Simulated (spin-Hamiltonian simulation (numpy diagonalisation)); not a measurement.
# Energy levels of an aluminium centre in a magnetic field

Levels of a spin Hamiltonian for a spin-1/2 centre with an aluminium nucleus with the field along y. Spin S = 1/2; g = 1.9967; A⊥(²⁷Al) = 494 MHz and A∥(²⁷Al) = 576 MHz.

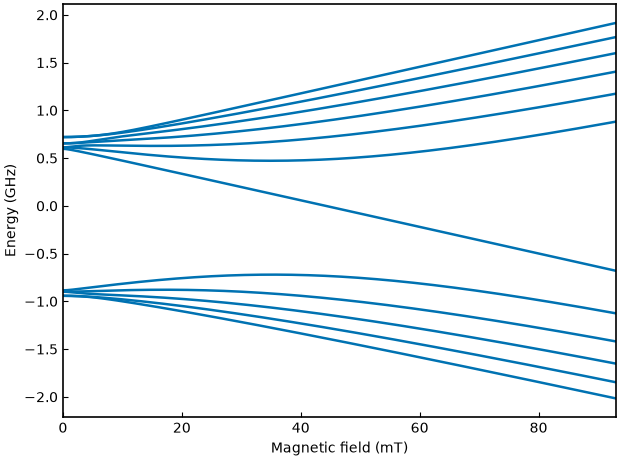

The diagram has 12 levels: 2S + 1 = 2 for the electron spin times 2I + 1 = 6 for the ²⁷Al nucleus. At zero field they fall into seven groups between 0 and 1660 MHz above the lowest. The splitting comes from the hyperfine coupling alone. Towards strong fields the slopes approach ±g μ_B/2h = ±14.0 GHz/T.

Values given without a source come from calculations.
